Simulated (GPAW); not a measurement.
# Work function of Cl/Pd(100) at several levels

Wanted: work functions and dipole of Cl/Pd(100), with the cost of each level.

Program: GPAW 26.7.0. Level of theory: GPAW, PAW setups; slab in vacuum, relaxation, in the first sound run; inputs show where later runs differ. Results are calculated unless marked as measured.

**1. The structure**

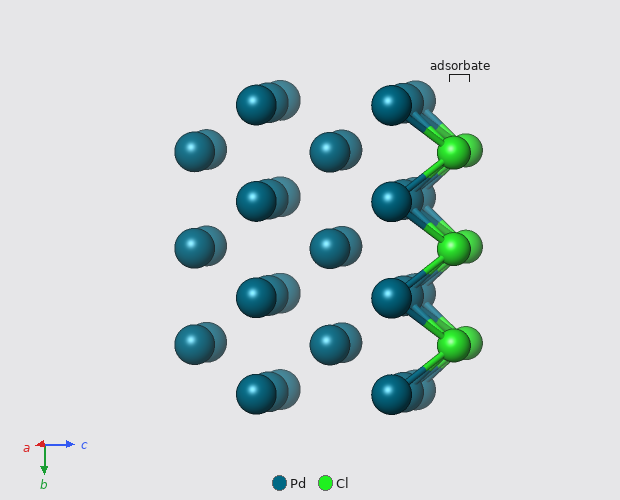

The starting structure, seen from the side, with the c axis across the page (palladium blue, chlorine green). 2×3×1 cells are drawn. Some periodic images of atoms are drawn too.

The cell holds 5 atoms: 4 Pd and 1 Cl. Cell: a = 2.751 Å, b = 2.751 Å, c = 25.454 Å, α = 90.0°, β = 90.0°, γ = 90.0°. Vacuum lies along c.

**2. Relaxation**

The atoms are relaxed first, since the surface dipole, and with it the work function, follows the positions of the outer layers. The lowest 2 atoms are held at bulk positions and keep their forces.

run.py

```python
import json
import numpy as np
from ase import Atoms
from ase.constraints import FixAtoms
from ase.optimize import BFGS
from gpaw import GPAW, PW

slab = Atoms(
    ['Pd', 'Pd', 'Pd', 'Pd', 'Cl'],
    positions=[
        [1.37532, 1.37532, 9.00000],
        [0.00000, 0.00000, 10.94500],
        [1.37532, 1.37532, 12.89000],
        [0.00000, 0.00000, 14.83500],
        [1.37532, 1.37532, 16.45377]],
    cell=[[2.75065, 0.0, 0.0], [0.0, 2.75065, 0.0], [0.0, 0.0, 25.45377]],
    pbc=[True, True, False])

slab.calc = GPAW(mode=PW(400), xc='PBE', kpts={'size': (11, 11, 1), 'gamma': True},
                 occupations={'name': 'fermi-dirac', 'width': 0.1}, nbands='160%',
                 convergence={'density': 1e-05}, maxiter=200,
                 poissonsolver={'dipolelayer': 'xy'},
                 symmetry={'tolerance': 1e-3, 'extra_ids': [1, 1, 0, 0, 0]}, txt='slab.txt')
result = {}
slab.set_constraint(FixAtoms([0, 1]))
path = []
opt = BFGS(slab, maxstep=0.2)
opt.attach(lambda: path.append((slab.get_potential_energy(), slab.positions.tolist(), slab.get_forces().tolist())))
result['relaxed'] = bool(opt.run(fmax=0.03, steps=40))
result['path'] = path
energy = slab.get_potential_energy()
fermi = slab.calc.get_fermi_level()
v = slab.calc.get_electrostatic_potential().mean((0, 1)) - fermi
n = slab.calc.get_pseudo_density().mean((0, 1))
L = slab.cell[2, 2]
z = np.arange(len(v)) * L / len(v)
low, high = slab.positions[:, 2].min(), slab.positions[:, 2].max()
below, above = np.interp([low - 6.8, high + 6.8], z, v)
slopes = [np.interp(x, z, np.gradient(v, z)) for x in (low - 6.8, high + 6.8)]
eps = np.array([[slab.calc.get_eigenvalues(k, s) for k in range(len(slab.calc.get_ibz_k_points()))]
                for s in range(slab.calc.get_number_of_spins())]) - fermi
top, bottom = eps[eps < 0].max(), eps[eps > 0].min()
dipole = slab.get_dipole_moment()[2]
print(f'energy {energy:.4f} eV, Fermi level {fermi:.4f} eV, dipole {dipole:.5f} e A')
print(f'potential 6.8 A off the faces, from the Fermi level: lower {below:.4f} eV, upper {above:.4f} eV')
print(f'slope of the potential there: lower {slopes[0]:.5f}, upper {slopes[1]:.5f} eV/A')
print(f'nearest levels on the mesh: {top:.4f} and {bottom:.4f} eV')
print('magnetic moment', round(slab.get_magnetic_moment(), 3))
result.update(energy=energy, fermi=fermi, dipole=dipole, below=below, above=above, slopes=slopes, edges=[top, bottom],
              z=z.tolist(), v=v.tolist(), n=n.tolist(), positions=slab.positions.tolist(),
              forces=slab.get_forces(apply_constraint=False).tolist(), moments=slab.get_magnetic_moments().tolist())
json.dump(result, open('result.json', 'w'))
```

Started as:

```
$ OMP_NUM_THREADS=1 OPENBLAS_NUM_THREADS=1 python run.py
```

Log:

```text
Step          Energy          fmax
BFGS:    0      -15.682237        1.466827
BFGS:    1      -15.723358        1.248650
BFGS:    2      -15.821321        0.479829
BFGS:    3      -15.834302        0.438951
BFGS:    4      -15.847109        0.503869
BFGS:    5      -15.855703        0.438734
BFGS:    6      -15.862907        0.320749
BFGS:    7      -15.870909        0.485852
BFGS:    8      -15.880448        0.566458
BFGS:    9      -15.890773        0.530249
BFGS:   10      -15.903351        0.383605
BFGS:   11      -15.913338        0.203857
BFGS:   12      -15.916903        0.068651
BFGS:   13      -15.917297        0.012245
energy -15.7730 eV, Fermi level 0.1131 eV, dipole -0.03511 e A
potential 6.8 A off the faces, from the Fermi level: lower 5.1051 eV, upper 5.9428 eV
slope of the potential there: lower 0.00005, upper 0.00001 eV/A
nearest levels on the mesh: -0.0006 and 0.0016 eV
magnetic moment 0.0
```

It took 35 min on 1 thread of Arm Neoverse V1, shared host; peak memory 0.25 GiB.

Step by step:

| step | energy less that of the first step (eV) | largest force (eV/Å) |
| --- | --- | --- |
| 1 | 0.0000 | 1.4668 |
| 2 | -0.0404 | 1.2487 |
| 3 | -0.1362 | 0.4798 |
| 4 | -0.1487 | 0.4390 |
| 5 | -0.1609 | 0.5039 |
| 6 | -0.1692 | 0.4387 |
| 7 | -0.1761 | 0.3207 |
| 8 | -0.1837 | 0.4859 |
| 9 | -0.1929 | 0.5665 |
| 10 | -0.2028 | 0.5302 |
| 11 | -0.2148 | 0.3836 |
| 12 | -0.2243 | 0.2039 |
| 13 | -0.2274 | 0.0687 |
| 14 | -0.2277 | 0.0122 |

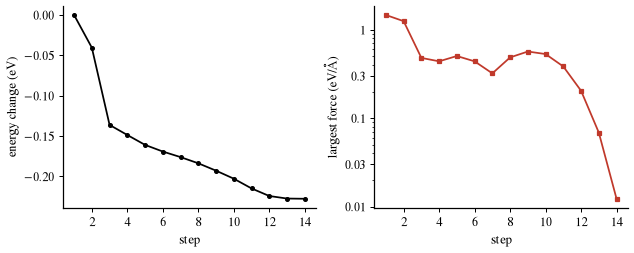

Energy and largest force along the relaxation.

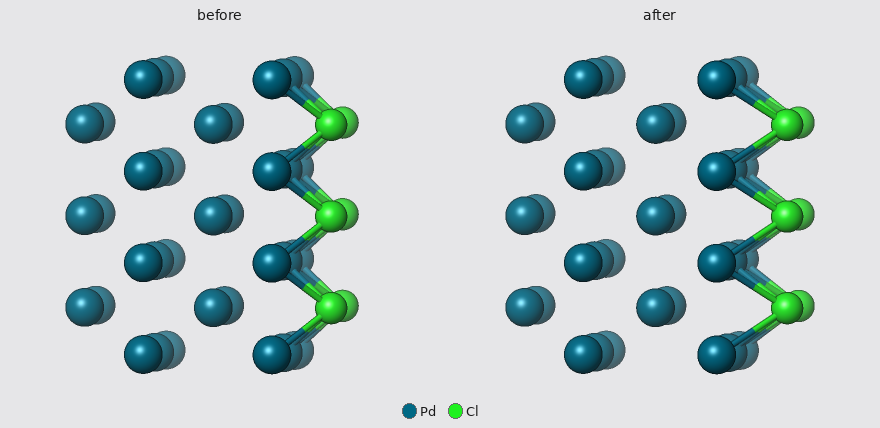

Before and after, at one scale.

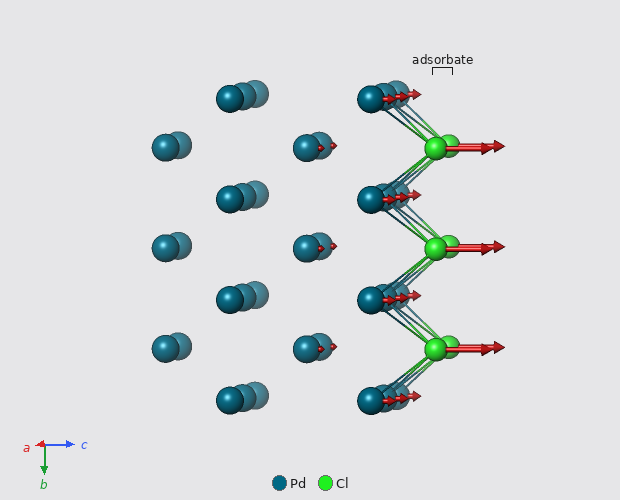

Displacements in the relaxation, exaggerated; the longest in the cell stands for 0.48 Å. 2×3×1 cells are drawn. Some periodic images of atoms are drawn too.

The atoms that moved most (Å):

| atom | dx | dy | dz | length |
| --- | --- | --- | --- | --- |
| Cl5 | 0.000 | 0.000 | 0.482 | 0.482 |
| Pd4 | 0.000 | 0.000 | 0.144 | 0.144 |
| Pd3 | 0.000 | 0.000 | 0.068 | 0.068 |

The relaxed structure:

```xyz
5
Lattice="2.7506 0.0000 0.0000 0.0000 2.7506 0.0000 0.0000 0.0000 25.4538" Properties=species:S:1:pos:R:3
Pd    1.3753    1.3753    9.0000
Pd    0.0000    0.0000   10.9450
Pd    1.3753    1.3753   12.9583
Pd    0.0000    0.0000   14.9793
Cl    1.3753    1.3753   16.9359
```

Numbers from this step:

| Property | Result |
| --- | --- |
| dipole along the normal | -0.03511 e·Å |
| levels nearest the Fermi level on the mesh | -6.09e-4, 0.001637 eV from the Fermi level |
| upper work function | 5.943 eV |
| lower work function | 5.105 eV |

The electrostatic potential energy of an electron (without an applied field's), less the Fermi level, planar mean oscillates, so the rows of the table below give means over windows of 2.02 Å about each position, cut where the curve ends. Its maxima inside the range that stand out by 2 % of the span (Å: eV): 10.0: -1.04, 12.0: -0.621, 14.0: -0.449, 16.0: -0.0887. Its minima: 9.0: -19.3, 10.9: -19.4, 12.9: -19.5, 15.0: -19.4, 17.0: -21.7.

The electrostatic potential energy of an electron (without an applied field's), less the Fermi level, planar mean by z; means over each step:

| z (Å) | electrostatic potential energy of an electron (without an applied field's), less the Fermi level, planar mean (eV) |
| --- | --- |
| 1.01 | 5.14 |
| 3.03 | 5.11 |
| 5.05 | 5.10 |
| 7.07 | 4.36 |
| 9.09 | -8.73 |
| 11.11 | -9.03 |
| 13.13 | -8.96 |
| 15.15 | -8.91 |
| 17.17 | -6.75 |
| 19.19 | 5.82 |
| 21.21 | 5.94 |
| 23.23 | 5.94 |
| 25.25 | 5.91 |

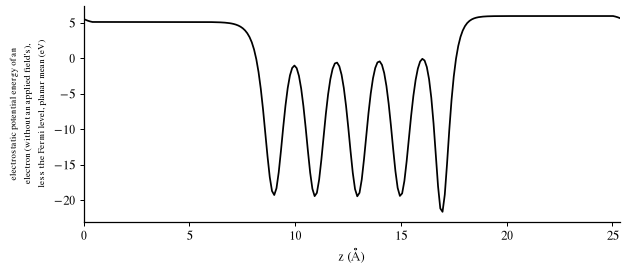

Electrostatic potential energy of an electron (without an applied field's), less the Fermi level, planar mean against z.

The pseudo valence density, planar mean oscillates, so the rows of the table below give means over windows of 2.02 Å about each position, cut where the curve ends. Its maxima inside the range that stand out by 2 % of the span (Å: e/Å³): 8.9: 2.29, 11.0: 2.32, 12.9: 2.41, 15.1: 2.33, 16.8: 0.603. Its minima: 10.0: 0.353, 11.9: 0.325, 14.0: 0.318, 15.9: 0.305.

Table of pseudo valence density, planar mean by z; means over each step:

| z (Å) | pseudo valence density, planar mean (e/Å³) |
| --- | --- |
| 5.05 | 1.4e-4 |
| 7.07 | 0.0338 |
| 9.09 | 1.04 |
| 11.11 | 1.05 |
| 13.13 | 1.05 |
| 15.15 | 1.04 |
| 17.17 | 0.426 |
| 19.19 | 0.00881 |
| 21.21 | 1.0e-5 |

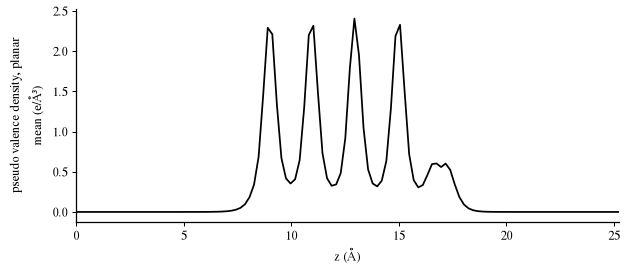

Pseudo valence density, planar mean, plotted against z.

The relaxation lowered the energy of the cell by 0.228 eV (energies extrapolated to zero smearing; the optimiser's log prints free energies). The largest force left on a free atom is 0.012 eV/Å.

**3. Plane waves, PBE**

The work function is the vacuum plateau of the electrostatic potential less the Fermi level; a dipole layer lets the two faces have plateaus of their own.

This step: GPAW, PAW setups; slab in vacuum (GPAW 26.7.0).

Edit run.py of step 2 so:

```diff
@@ -3,4 +3,2 @@
 from ase import Atoms
-from ase.constraints import FixAtoms
-from ase.optimize import BFGS
 from gpaw import GPAW, PW
@@ -12,5 +10,5 @@
         [0.00000, 0.00000, 10.94500],
-        [1.37532, 1.37532, 12.89000],
-        [0.00000, 0.00000, 14.83500],
-        [1.37532, 1.37532, 16.45377]],
+        [1.37532, 1.37532, 12.95833],
+        [0.00000, -0.00000, 14.97930],
+        [1.37532, 1.37532, 16.93595]],
     cell=[[2.75065, 0.0, 0.0], [0.0, 2.75065, 0.0], [0.0, 0.0, 25.45377]],
@@ -22,10 +20,4 @@
                  poissonsolver={'dipolelayer': 'xy'},
-                 symmetry={'tolerance': 1e-3, 'extra_ids': [1, 1, 0, 0, 0]}, txt='slab.txt')
+                 symmetry={'tolerance': 1e-3}, txt='slab.txt')
 result = {}
-slab.set_constraint(FixAtoms([0, 1]))
-path = []
-opt = BFGS(slab, maxstep=0.2)
-opt.attach(lambda: path.append((slab.get_potential_energy(), slab.positions.tolist(), slab.get_forces().tolist())))
-result['relaxed'] = bool(opt.run(fmax=0.03, steps=40))
-result['path'] = path
 energy = slab.get_potential_energy()
```

Log:

```text
energy -15.7730 eV, Fermi level 0.1129 eV, dipole -0.03490 e A
potential 6.8 A off the faces, from the Fermi level: lower 5.1063 eV, upper 5.9428 eV
slope of the potential there: lower -0.00008, upper 0.00003 eV/A
nearest levels on the mesh: -0.0006 and 0.0017 eV
magnetic moment 0.0
```

Elapsed: 5.7 min, on 1 thread; peak memory 0.25 GiB.

This step gave:

```
dipole along the normal                    : -0.03490 e·Å
levels nearest the Fermi level on the mesh : -5.88e-4, 0.001674 eV from the Fermi level
lower work function                        : 5.106 eV
```

The electrostatic potential energy of an electron (without an applied field's), less the Fermi level, planar mean oscillates, so the rows of the table below give means over windows of 2.02 Å about each position, cut where the curve ends. Its maxima inside the range that stand out by 2 % of the span (Å: eV): 10.0: -1.04, 12.0: -0.621, 14.0: -0.449, 16.0: -0.0886. Its minima: 9.0: -19.3, 10.9: -19.4, 12.9: -19.5, 15.0: -19.4, 17.0: -21.7.

Electrostatic potential energy of an electron (without an applied field's), less the Fermi level, planar mean against z; means over each step:

| z (Å) | electrostatic potential energy of an electron (without an applied field's), less the Fermi level, planar mean (eV) |
| --- | --- |
| 1.01 | 5.15 |
| 3.03 | 5.11 |
| 5.05 | 5.10 |
| 7.07 | 4.36 |
| 9.09 | -8.73 |
| 11.11 | -9.03 |
| 13.13 | -8.96 |
| 15.15 | -8.91 |
| 17.17 | -6.75 |
| 19.19 | 5.82 |
| 21.21 | 5.94 |
| 23.23 | 5.94 |
| 25.25 | 5.91 |

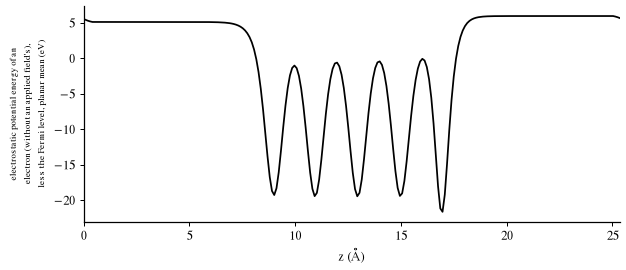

Electrostatic potential energy of an electron (without an applied field's), less the Fermi level, planar mean, plotted against z.

The pseudo valence density, planar mean oscillates, so the rows of the table below give means over windows of 2.02 Å about each position, cut where the curve ends. Its maxima inside the range that stand out by 2 % of the span (Å: e/Å³): 8.9: 2.29, 11.0: 2.32, 12.9: 2.41, 15.1: 2.33, 16.8: 0.603. Its minima: 10.0: 0.353, 11.9: 0.325, 14.0: 0.318, 15.9: 0.305.

Table of pseudo valence density, planar mean by z; means over each step:

| z (Å) | pseudo valence density, planar mean (e/Å³) |
| --- | --- |
| 5.05 | 1.4e-4 |
| 7.07 | 0.0338 |
| 9.09 | 1.04 |
| 11.11 | 1.05 |
| 13.13 | 1.05 |
| 15.15 | 1.04 |
| 17.17 | 0.426 |
| 19.19 | 0.00881 |
| 21.21 | 1.0e-5 |

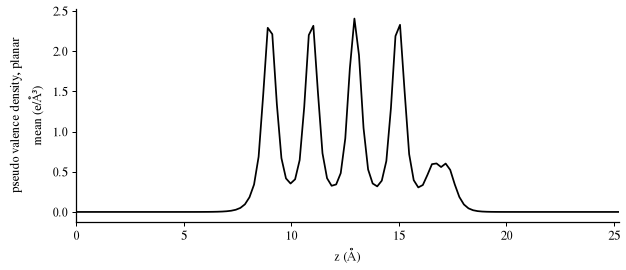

Pseudo valence density, planar mean, plotted against z.

Force by atom:

| atom | x (eV/Å) | y (eV/Å) | z (eV/Å) | size |
| --- | --- | --- | --- | --- |
| Pd1 | 0.000 | 0.000 | -0.186 | 0.186 |
| Pd2 | 0.000 | 0.000 | 0.203 | 0.203 |
| Pd3 | 0.000 | 0.000 | -0.010 | 0.010 |
| Pd4 | 0.000 | 0.000 | -0.013 | 0.013 |
| Cl5 | 0.000 | 0.000 | 0.007 | 0.007 |

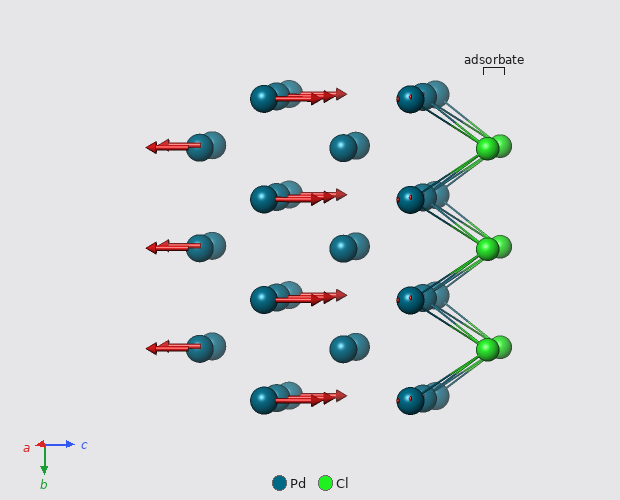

Force as arrows, the longest 0.203 eV/Å. 2×3×1 cells are drawn. Some periodic images of atoms are drawn too.

The potential is flat to 8.4e-5 eV/Å where it is read, so the vacuum is wide enough.

**4. Self-consistent run: xc = "RPBE"**

The same geometry under RPBE, to see how far the functional moves the levels against the vacuum.

Edit run.py of step 3 so:

```diff
@@ -16,3 +16,3 @@
 
-slab.calc = GPAW(mode=PW(400), xc='PBE', kpts={'size': (11, 11, 1), 'gamma': True},
+slab.calc = GPAW(mode=PW(400), xc='RPBE', kpts={'size': (11, 11, 1), 'gamma': True},
                  occupations={'name': 'fermi-dirac', 'width': 0.1}, nbands='160%',
```

Log:

```text
energy -13.0444 eV, Fermi level 0.2362 eV, dipole -0.03903 e A
potential 6.8 A off the faces, from the Fermi level: lower 4.9152 eV, upper 5.8506 eV
slope of the potential there: lower 0.00003, upper 0.00003 eV/A
nearest levels on the mesh: -0.0014 and 0.0012 eV
magnetic moment 0.0
```

Wall time 3.2 min (1 thread); peak memory 0.25 GiB.

This step gave:

| Item | Value |
| --- | --- |
| dipole along the normal | -0.03903 e·Å |
| levels nearest the Fermi level on the mesh | -0.001386, 0.001151 eV from the Fermi level |
| upper work function | 5.851 eV |
| lower work function | 4.915 eV |

The electrostatic potential energy of an electron (without an applied field's), less the Fermi level, planar mean oscillates, so the rows of the table below give means over windows of 2.02 Å about each position, cut where the curve ends. Its maxima inside the range that stand out by 2 % of the span (Å: eV): 10.0: -1.16, 12.0: -0.746, 14.0: -0.575, 16.0: -0.189. Its minima: 9.0: -19.4, 10.9: -19.5, 12.9: -19.5, 15.0: -19.5, 17.0: -21.7.

The electrostatic potential energy of an electron (without an applied field's), less the Fermi level, planar mean by z; means over each step:

| z (Å) | electrostatic potential energy of an electron (without an applied field's), less the Fermi level, planar mean (eV) |
| --- | --- |
| 1.01 | 4.96 |
| 3.03 | 4.92 |
| 5.05 | 4.91 |
| 7.07 | 4.17 |
| 9.09 | -8.83 |
| 11.11 | -9.12 |
| 13.13 | -9.05 |
| 15.15 | -9.00 |
| 17.17 | -6.83 |
| 19.19 | 5.72 |
| 21.21 | 5.85 |
| 23.23 | 5.85 |
| 25.25 | 5.81 |

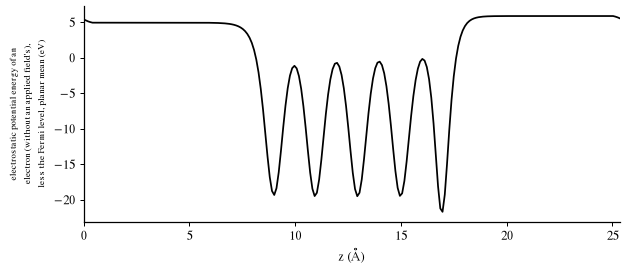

Electrostatic potential energy of an electron (without an applied field's), less the Fermi level, planar mean against z.

The pseudo valence density, planar mean oscillates, so the rows of the table below give means over windows of 2.02 Å about each position, cut where the curve ends. Its maxima inside the range that stand out by 2 % of the span (Å: e/Å³): 8.9: 2.29, 11.0: 2.32, 12.9: 2.41, 15.1: 2.33, 16.8: 0.603. Its minima: 10.0: 0.352, 11.9: 0.324, 14.0: 0.317, 15.9: 0.304.

The pseudo valence density, planar mean by z; means over each step:

| z (Å) | pseudo valence density, planar mean (e/Å³) |
| --- | --- |
| 5.05 | 1.5e-4 |
| 7.07 | 0.0335 |
| 9.09 | 1.04 |
| 11.11 | 1.05 |
| 13.13 | 1.05 |
| 15.15 | 1.04 |
| 17.17 | 0.426 |
| 19.19 | 0.00873 |
| 21.21 | 1.1e-5 |

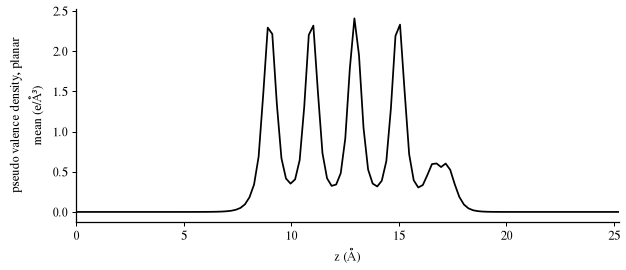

Pseudo valence density, planar mean against z.

Force by atom:

| atom | x (eV/Å) | y (eV/Å) | z (eV/Å) | size |
| --- | --- | --- | --- | --- |
| Pd1 | 0.000 | 0.000 | -0.436 | 0.436 |
| Pd2 | 0.000 | 0.000 | 0.226 | 0.226 |
| Pd3 | 0.000 | 0.000 | -0.009 | 0.009 |
| Pd4 | 0.000 | 0.000 | 0.029 | 0.029 |
| Cl5 | 0.000 | 0.000 | 0.188 | 0.188 |

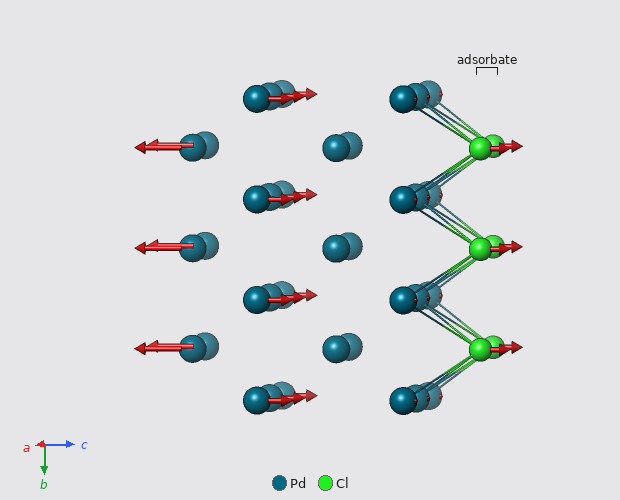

Force as arrows, the longest 0.436 eV/Å. 2×3×1 cells are drawn. Some periodic images of atoms are drawn too.

The upper face's work function is 5.851 eV, against 5.943 eV in the first plane-wave PBE run at this geometry.

(Continued in part 2 of 2.)

[Logs are printed without paths, hosts, clocks, repeated set-up lines and the standing remarks that a program may print on its own settings, such as how far it seeks lower states.]

[Hosts, paths, dates, database ids (printed as entryN), source tags and the programs' standing remarks are cut or masked in the printed files.]
